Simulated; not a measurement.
# Wannier-function calculation of InGaP$_{2}$

System: InGaP$_{2}$ (R3m, 4 atoms in the cell).
Method: maximally localised Wannier functions of PBE bands, plane waves, PAW, no spin polarisation.

The structure was built on a prototype by a generator; it need not be a known phase. The geometry comes from this level: r2SCAN. It belongs to a series of runs on one base structure; here: cation s and anion p, disentangled. Figures and captions count atoms from 1; the log counts them from 0 in places.

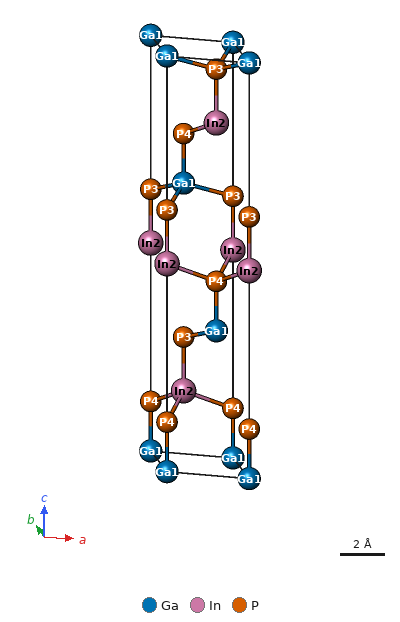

*The input geometry (ball-and-stick view of the cell 3 times as large as that of the calculation, set on its symmetry axes, seen slightly off an axis; atoms are numbered from 1 in the order of the input). An atom can appear more than once, as a periodic image.*

Near neighbours in the periodic cell (some may lie outside the picture): Ga has 4 P at 2.35 to 2.43 Å; In has 4 P at 2.50 to 2.55 Å; P has 3 Ga at 2.43 Å and 1 In at 2.55 Å; P has 1 Ga at 2.35 Å and 3 In at 2.50 Å.

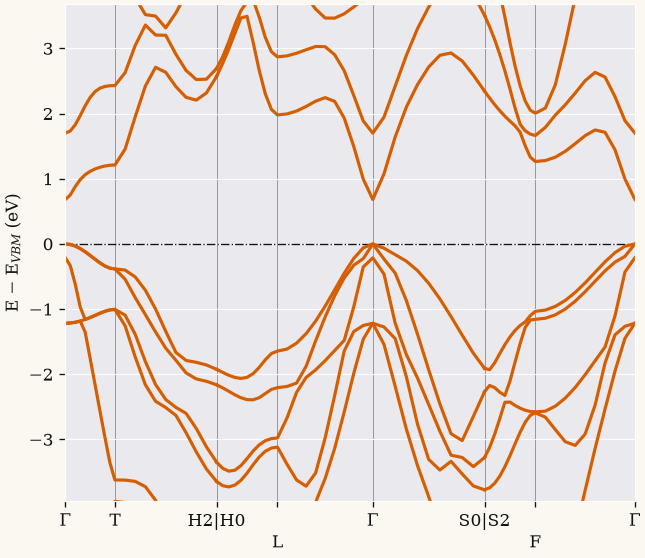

*Band structure along Γ–T–H2|H0–L–Γ–S0|S2–F–Γ, with energies from the valence-band top.*

There is a gap of 0.68 eV on this path, direct, at Γ.

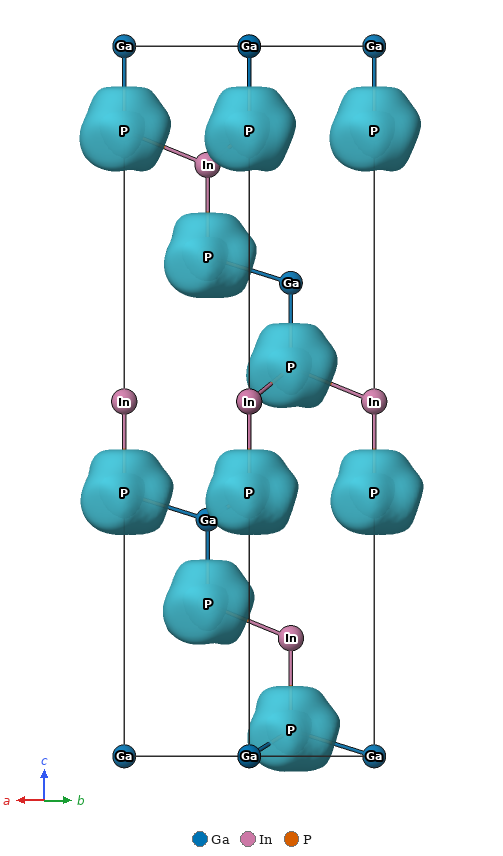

*Isosurface of the electron localisation function at 0.65 (cyan), seen along [110]. Core shells and regions of very low density are left out. Sticks mark near contacts. The outline is the cell set on symmetry axes.*

Along the contacts the grid gives the following. Ga–P (2.35 Å): the ELF is about 0.75 at the midpoint. In–P (2.50 Å): the ELF is about 0.55 at the midpoint. In a PAW calculation such maps are meaningful between the atoms, not at the nuclei.

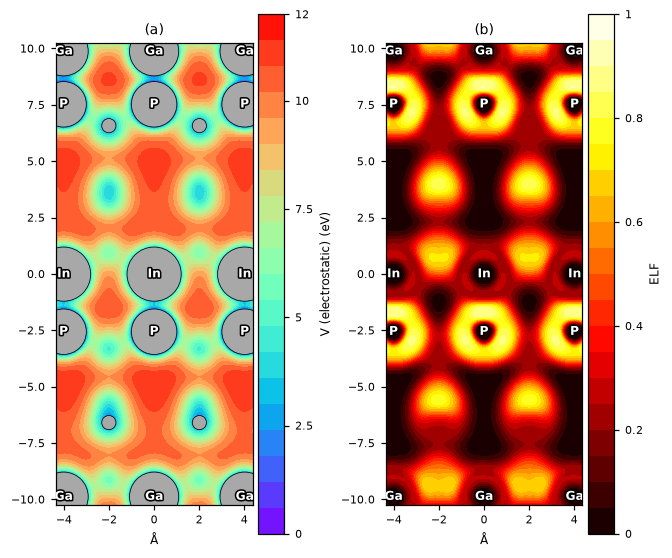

*(a) electrostatic potential (local pseudopotential plus Hartree) felt by an electron; (b) electron localisation function on the (010) plane of the conventional cell. Grey discs, where drawn, cover atomic cores.*

Atoms in the plane: Ga, In and P. Ga–P (2.35 Å): the ELF is about 0.75 at the midpoint. In–P (2.55 Å): the ELF is about 0.55 at the midpoint. The strong features right at Ga lie inside the PAW spheres (semicore, d or f shells) and say nothing about bonding. Outside the cores the potential energy rises away from the atoms and is highest about 2.3 Å from the nearest atoms; outside the discs it spans about 11 eV, and its zero is arbitrary.

The input and output of the run follow.

The input:
```yaml
crystal:
  lattice:
    - [2.0074136418, 1.1589808065, 6.5849268861]
    - [-2.0074136418, 1.1589808065, 6.5849268861]
    - [0.0, -2.317961613, 6.5849268861]
  atoms:
    - { symbol: Ga, position: [0.9997784782, -0.0002215218, -0.0002215218] }
    - { symbol: In, position: [0.499419487, 0.499419487, 0.499419487] }
    - { symbol: P, position: [0.3701244854, 0.3701244854, 0.3701244854] }
    - { symbol: P, position: [0.8806775494, 0.8806775494, 0.8806775494] }
kpoints:
  mp_grid: { grid: [6, 6, 6] }
  band_path:
    path:
      - [[0.0, 0.0, 0.0], [-0.5, -0.5, -0.5], [-0.5, -0.1873185334084, -0.8126814665916]]
      - [[-0.1873185334084, 0.1873185334084, -0.5], [2.998510766108e-16, 2.998510766108e-16, -0.5], [0.0, 0.0, 0.0], [2.559795724977e-16, 0.3436592667042, -0.3436592667042]]
      - [[-0.3436592667042, 2.800374679989e-16, -0.6563407332958], [-0.5, 1.527718890905e-16, -0.5], [0.0, 0.0, 0.0]]
    npoints: 10
hamiltonian:
  xc: pbe
scf:
  occupations: { method: fixed }
  n_extra_bands: 8
output:
  forces: false
  stress: false
  eigenvalues: true
  wannier:
    kmesh: [6, 6, 6]
    projections:
      - { species: Ga, l: s, shell: 4 }
      - { species: In, l: s, shell: 5 }
      - { species: P, l: p, shell: 3 }
    minimise: true
    write_hr: true
    conv_tol: 1.0e-08
    max_iter: 3000
    disentanglement: { window: [-3.0, 19.68], frozen_window: [0.0, 8.48] }
  write_density: true
  write_potential: true
  elf: true
  volumetric_format: npy
```

File wannier.win:
```
! dft wannier90 interface
! projections by site (counted from 0) and shell: 0 4S, 1 5S, 2 3P, 3 3P
! states of the run's bands (counted from 1): 1-35
num_bands = 35
num_wann  = 8
num_iter  = 2000
conv_tol = 1e-8
conv_window = 5
dis_win_min = -3.0
dis_win_max = 19.68
dis_froz_min = 0.0
dis_froz_max = 8.48
dis_num_iter = 10000
guiding_centres = true
ws_search_size = 3 2 2
write_hr = true

begin unit_cell_cart
Ang
        2.007413641827577       1.1589808064840785             6.5849268861
       -2.007413641827577       1.1589808064840785             6.5849268861
                      0.0       -2.317961612968157             6.5849268861
end unit_cell_cart

begin atoms_frac
Ga              0.9997784782            -0.0002215218            -0.0002215218
In               0.499419487              0.499419487              0.499419487
P               0.3701244854             0.3701244854             0.3701244854
P               0.8806775494             0.8806775494             0.8806775494
end atoms_frac

mp_grid = 6 6 6
```

Launched with:
```bash
dft run input.yaml --threads 4 --pin off --max-ram 3686MiB --backend cpu --events-out ev --progress --plain --runs-dir out
```

The program's output:
```
basis.fft_grid_basis auto: the FFT boxes are laid along the combinations [[1, -1, 0], [0, 1, 0], [0, -1, 1]] of the cell's own vectors, 4.015, 6.981 and 4.015 Å long. The dense box has 27×48×27 points. Along the cell's own vectors, as sized, it would have 48×48×48, 3.16 times as many. Of the 6 symmetry operations that the crystal satisfies within crystal.symmetry.tolerance (time reversal apart; of a slab, those that keep its plane) the dense box along the cell's own vectors carries 6, and the one as laid loses 4 of those. basis.fft_grid_basis: typed keeps the cell's own vectors: state it where this run's energies or levels are differenced outside the engine with another run's, or held beside a run that keeps those vectors. Those combinations have planes normal to reciprocal vector 3, as the cell's own vectors have. Each planar average written beside output.write_density, output.write_potential has a row for each plane of the box: 27. The volumetric files lie along those combinations, not along the cell's own vectors: a cube or XSF file states them, and fields.json those of NumPy files.
scf.n_extra_bands = 8 over 18 filled bands (N_el = 36.0): the run solves 26 bands
Engine: dft, aarch64-unknown-linux-gnu
Pseudopotentials: kind: paw
Pseudopotential: Ga, paw, valence charge 13, recommended cutoff 420 eV (normal), Ga.paw
Pseudopotential: In, paw, valence charge 13, recommended cutoff 420 eV (normal), In.paw
Pseudopotential: P, paw, valence charge 5, recommended cutoff 420 eV (normal), P.paw
Functional definition: PBE
  parameter kappa = 0.804
  parameter beta = 0.06672455060314922
  exchange = pbe_x(kappa = kappa, mu = beta*pi^2/3)
  correlation = pbe_c(beta = beta)
Crystal: 4 atoms, lattice volume = 91.921 Å³
Basis set: ecut = 420 eV, 1781 PW (Γ), FFT grids on a1−a2, a2, −a2+a3
Bands: 26, of which v1, the nominal top of the filled ones, is band 18 counted from 1 (17 counted from 0)
Symmetry: 6 space group operations
Space group: R3m (ITA 160), of the structure as read, at distance tolerance 4.5e-5 Å
k-points: 32 of 216 (time reversal used)
Non-local potential: Ga, projectors of the file, l = 0: 2, l = 1: 2, l = 2: 3, l = 3: 1
Non-local potential: In, projectors of the file, l = 0: 2, l = 1: 2, l = 2: 2, l = 3: 2
Non-local potential: P, projectors of the file, l = 0: 2, l = 1: 2, l = 2: 2
PAW form: soft (Blöchl's): semilocal exchange-correlation on the pseudo side does not see the compensation charge
PAW one-centre angular grid: Ga, 590 points (default); XC on 64 Gauss nodes
PAW one-centre angular grid: In, 590 points (default); XC on 64 Gauss nodes
PAW one-centre angular grid: P, 110 points (default); XC on 64 Gauss nodes
Initial density: superposition of atomic densities (neutral atoms: chi_scale 0, normalization atom), corrected by the library's trained network
Initial wavefunctions: pseudopotential atomic-orbital guess
Functional: x = pbe(κ = 0.804, μ = 0.2195149727645171), c = pbe(β = 0.06672455060314922)
SCF iter   1: F=—  HF=-10893.396878 eV  |F-HF|=—  |Δ(HF+E_count)|=         —  Δρ=1.67e-3  dr2=5.74e-3  ethr=1.77e-3  ⟨swp⟩=5.1  Hψ=3353  notcnv=0  defer=180
preconditioner: auto → Resta (q_TF=auto, 2.334 Å⁻¹)  ε∞=3.4  [insulator: Δε(μ)=0.711 eV  Ē_g=15.047 eV  n_scr=22 (ndim 8)  ℏωp=23.2 eV  f_vac=0.017  ε∞_Penn≈3.4]
SCF iter   2: F=—  HF=-10893.392489 eV  |F-HF|=—  |Δ(HF+E_count)|=   4.39e-3  Δρ=9.87e-4  dr2=1.13e-3  ethr=1.60e-5  ⟨swp⟩=3.0  Hψ=1781  notcnv=0  defer=192
SCF iter   3: F=—  HF=-10893.392272 eV  |F-HF|=—  |Δ(HF+E_count)|=   2.16e-4  Δρ=3.98e-4  dr2=2.52e-4  ethr=3.13e-6  ⟨swp⟩=2.0  Hψ=1423  notcnv=0  defer=189
SCF iter   4: F=—  HF=-10893.392307 eV  |F-HF|=—  |Δ(HF+E_count)|=   3.41e-5  Δρ=1.69e-4  dr2=3.80e-5  ethr=6.99e-7  ⟨swp⟩=2.0  Hψ=1365  notcnv=0  defer=179
SCF iter   5: F=—  HF=-10893.392331 eV  |F-HF|=—  |Δ(HF+E_count)|=   2.43e-5  Δρ=7.40e-5  dr2=6.97e-6  ethr=1.06e-7  ⟨swp⟩=3.0  Hψ=1419  notcnv=0  defer=167
SCF iter   6: F=—  HF=-10893.392340 eV  |F-HF|=—  |Δ(HF+E_count)|=   9.57e-6  Δρ=2.21e-5  dr2=6.74e-7  ethr=1.94e-8  ⟨swp⟩=2.0  Hψ=1340  notcnv=0  defer=170
SCF iter   7: F=-10893.392342 eV  HF=-10893.392341 eV  |F-HF|=2.11e-8  |Δ(HF+E_count)|=   1.07e-6  Δρ=6.29e-6  dr2=4.98e-8  ethr=2.78e-10  ⟨swp⟩=8.9  Hψ=5018  notcnv=0
SCF 1 converged in 7 iterations: F = -10893.392342 eV  dr2 = 4.98e-8
  greatest PAW one-centre occupation: 0.994 electrons in one spin orbital (limit 2), on the Ga atom at site 0 (counted from 0), in its partial waves of l = 2
NSCF: frozen V_eff on 73 k-points
NSCF: frozen V_eff on 34 k-points
the Wannier pass solved 34 of the 216 points of its mesh, and has the states at the others by symmetry: states obtained by the crystal's operations at points that were solved too leave a residual of 1.96e-13 eV (read by the count's bands and the next), within 5.56e-6 eV
NSCF: frozen V_eff on 34 k-points
the Wannier pass solved 34 of the 216 points of its mesh, and has the states at the others by symmetry: states obtained by the crystal's operations at points that were solved too leave a residual of 2.28e-13 eV (read by the count's bands and the next), within 5.56e-6 eV
NSCF: frozen V_eff on 34 k-points
the Wannier pass solved 34 of the 216 points of its mesh, and has the states at the others by symmetry: states obtained by the crystal's operations at points that were solved too leave a residual of 3.70e-13 eV (read by the count's bands and the next), within 5.56e-6 eV
SCF converged after 7 iterations
Free energy (F): -10893.392342 eV
Harris-Foulkes:  -10893.392341 eV  (|F-HF|=2.11e-8)
Internal energy: -10893.392342 eV  (E = F + TS)
E sigma→0 (E₀):  -10893.392342 eV
Fermi energy:    6.999201 eV
--- Per-component energies (eV) ---
  E_band       = -114.875734
  E_kinetic    = 499.207736
  E_local      = -3630.660104  (includes V_loc(G=0)·N_el)
  E_nonlocal   = 860.529094
  E_hartree    = 1583.323149
  E_xc         = -406.911370
  E_vxc        = -278.290130  (∫ρ·V_xc dr)
  E_paw        = -7284.100463  (= ΣΔE_a)
  E_vpaw       = -732.312920  (= ΣTr[D̂ρ^β])
  E_aug_tail   = -0.000080  (compensation charges beyond the density's cutoff)
  E_ewald      = -2514.780303
  E_smearing   = -0.000000  (= −TS)
  E_closure    = 0.000000  (closes the sum)
  Σ components = -10893.392342   (vs F -10893.392342, Δ=0.00e0)
--- Band table (eV; the first three rows and the last of 32) ---
  k-point 0: bands = ["-7.7540", "-7.6888", "-7.6888", "-7.6256", "-7.6256", "-7.2818", "-7.2178", "-7.2178", "-7.0676", "-7.0676", "-5.0054", "-3.1313", "0.7482", "5.7819", "5.7819", "6.7862", "6.9992", "6.9992", "7.6812", "8.6997", "10.7917", "10.7917", "10.8612", "11.8068", "11.8068", "14.5691"]
  k-point 1: bands = ["-7.7517", "-7.6978", "-7.6819", "-7.6287", "-7.6245", "-7.2954", "-7.2176", "-7.1996", "-7.0783", "-7.0650", "-4.7035", "-2.9366", "0.9186", "4.2268", "5.1267", "5.4681", "6.3936", "6.4660", "9.0400", "9.7556", "10.5054", "11.3747", "11.5915", "11.8697", "12.5898", "14.4546"]
  k-point 2: bands = ["-7.7524", "-7.7110", "-7.6695", "-7.6344", "-7.6206", "-7.3460", "-7.1916", "-7.1701", "-7.0954", "-7.0521", "-3.8837", "-2.5584", "0.9759", "2.7626", "3.3052", "4.9852", "5.2524", "5.6812", "9.1356", "9.9973", "10.7359", "12.2978", "12.4691", "12.8602", "13.9341", "14.2477"]
  k-point 31: bands = ["-7.7514", "-7.6879", "-7.6879", "-7.6249", "-7.6249", "-7.2892", "-7.2192", "-7.2192", "-7.0681", "-7.0681", "-4.4456", "-4.1167", "3.0490", "3.3771", "5.9950", "5.9950", "6.6158", "6.6158", "8.2105", "9.4297", "11.2708", "11.2708", "11.8290", "12.0984", "12.0984", "13.3777"]
Wannier search: line search 1 of at most 3000: gauge-dependent spread (as the search counts it) 1.3774078 Å², largest recent change 1.8e0 Å² and fall left 3.2e-3 Å² against conv_tol 1.0e-8 Å², 0 stops escaped
```

File rho_z.tsv:
```
# z_ang	rho[e/angstrom^3]
# format = dft-planar-average/11
# lattice	2.007413642	1.158980806	6.584926886
# lattice	-2.007413642	1.158980806	6.584926886
# lattice	0.000000000	-2.317961613	6.584926886
# sites	4
# site	31	2.007413642	1.158980806	6.580550772
# site	49	0.000000000	0.000000000	9.865922422
# site	15	0.000000000	0.000000000	7.311728025
# site	15	0.000000000	0.000000000	17.397591819
0.000000	7.858743e-1
0.258555	6.973083e-1
0.517110	5.085999e-1
0.775665	3.504038e-1
1.034221	2.672963e-1
1.292776	2.355163e-1
1.551331	2.270483e-1
1.809886	2.317074e-1
2.068441	2.521456e-1
2.326996	2.938890e-1
2.585552	3.575591e-1
2.844107	4.345975e-1
3.102662	5.072667e-1
3.361217	5.525817e-1
3.619772	5.530599e-1
3.878327	5.080870e-1
4.136882	4.349246e-1
4.395438	3.576287e-1
4.653993	2.943232e-1
4.912548	2.522320e-1
5.171103	2.294298e-1
5.429658	2.211485e-1
5.688213	2.267910e-1
5.946768	2.576604e-1
6.205324	3.415582e-1
6.463879	5.018932e-1
6.722434	6.937527e-1
```

File v_z.tsv:
```
# z_ang	v_es[eV]	v_tot[eV]
# format = dft-planar-average/11
# xc	pbe
# density_cutoff_ev	1680
# datasets	Ga=:simpson_from_first_knot:soft	In=:simpson_from_first_knot:soft	P=:simpson_from_first_knot:soft
# lattice	2.007413642	1.158980806	6.584926886
# lattice	-2.007413642	1.158980806	6.584926886
# lattice	0.000000000	-2.317961613	6.584926886
# sites	4
# site	31	2.007413642	1.158980806	6.580550772
# site	49	0.000000000	0.000000000	9.865922422
# site	15	0.000000000	0.000000000	7.311728025
# site	15	0.000000000	0.000000000	17.397591819
0.000000	3.405047e0	-5.872334e0
0.258555	4.171863e0	-5.095169e0
0.517110	4.889963e0	-4.349553e0
0.775665	5.373930e0	-3.804705e0
1.034221	5.479169e0	-3.608078e0
1.292776	5.200943e0	-3.800514e0
1.551331	4.590976e0	-4.385184e0
1.809886	3.705523e0	-5.346287e0
2.068441	2.690655e0	-6.547344e0
2.326996	1.759229e0	-7.726092e0
2.585552	1.102138e0	-8.611325e0
2.844107	8.168451e-1	-9.055241e0
3.102662	9.420609e-1	-9.003944e0
3.361217	1.447260e0	-8.504685e0
3.619772	2.225031e0	-7.688062e0
3.878327	3.104021e0	-6.722319e0
4.136882	3.907327e0	-5.773927e0
4.395438	4.499909e0	-4.983925e0
4.653993	4.796268e0	-4.457854e0
4.912548	4.767473e0	-4.265019e0
5.171103	4.404281e0	-4.479202e0
5.429658	3.787023e0	-5.064711e0
5.688213	3.104202e0	-5.822427e0
5.946768	2.576278e0	-6.480766e0
6.205324	2.331770e0	-6.849131e0
6.463879	2.397892e0	-6.859356e0
6.722434	2.773406e0	-6.507612e0
```

File wannier.spreads.toml:
```
omega_i_ang2 = 21.992279763402337
omega_d_ang2 = 0.07628258102891392
omega_od_ang2 = 1.2458368916806322
omega_total_ang2 = 23.314399236111882
least_projectability = 0.1796613931132756
b_vectors_match_mmn = true
n_iter = 36
converged = true
rejected_fitted_steps = 1
dis_converged = true
dis_n_iter = 659
dis_n_moved = 0
dis_level_miss = 0.0059726751215709376

[[wannier]]
r = [-0.12692255599602426, 0.07327866645166138, 7.16679819898209]
spread = 2.6756288532824826

[[wannier]]
r = [0.12676934374364673, 0.07331482197816412, 7.166755201061792]
spread = 2.6765913565891566

[[wannier]]
r = [-0.00010771138807572463, -0.14644284062246207, 7.166755351247865]
spread = 2.676591903210017

[[wannier]]
r = [-0.062294244303793836, 0.03596774306493179, 17.746786395080616]
spread = 2.9888775101994725

[[wannier]]
r = [-0.00015941048943026454, 0.00009204359712868493, 9.284390343891532]
spread = 3.0341915252025444

[[wannier]]
r = [2.007252041306413, 1.1590741253893255, 6.991340622105037]
spread = 3.0747557895778996

[[wannier]]
r = [-0.09650401071470142, -0.24895828222813124, 17.257946555863064]
spread = 3.0938806564228685

[[wannier]]
r = [0.16734383431866143, 0.20805642594534293, 17.257945545603715]
spread = 3.0938816416260124

[[curvature_check]]
after_line_search = 15
omega_tilde_before_ang2 = 1.3444002365318526
krylov_steps = 27
lowest_ritz_value_ang2 = -0.07848420200351565
residual_ang2 = 3.0079881536885175e-14
settled = true
first_negative_step = 5
curvature_along_ang2 = -0.07842820828014725
angle_rad = 0.7331902410158346
omega_tilde_after_ang2 = 1.3255951186550734
outcome = "escaped"

[[curvature_check]]
after_line_search = 36
omega_tilde_before_ang2 = 1.322119472709546
krylov_steps = 25
lowest_ritz_value_ang2 = 0.06642685459847077
residual_ang2 = 8.025468058339447e-10
settled = true
outcome = "no-negative-curvature"
```

Key numbers:

```tsv
quantity	value
outcome	converged
space group (tolerance 0.01 Å)	R3m (160)
electrons treated	36
free energy	−10893.3923 eV
total spread of the Wannier functions	23.314 Å²
Fermi energy	6.999 eV
gap on the k-point mesh	0.68 eV
hardware	4 threads of Arm Neoverse V2, 24 GiB of memory available, shared host
wall time	14 s (CPU time 50 s)
peak memory	0.65 GiB
```
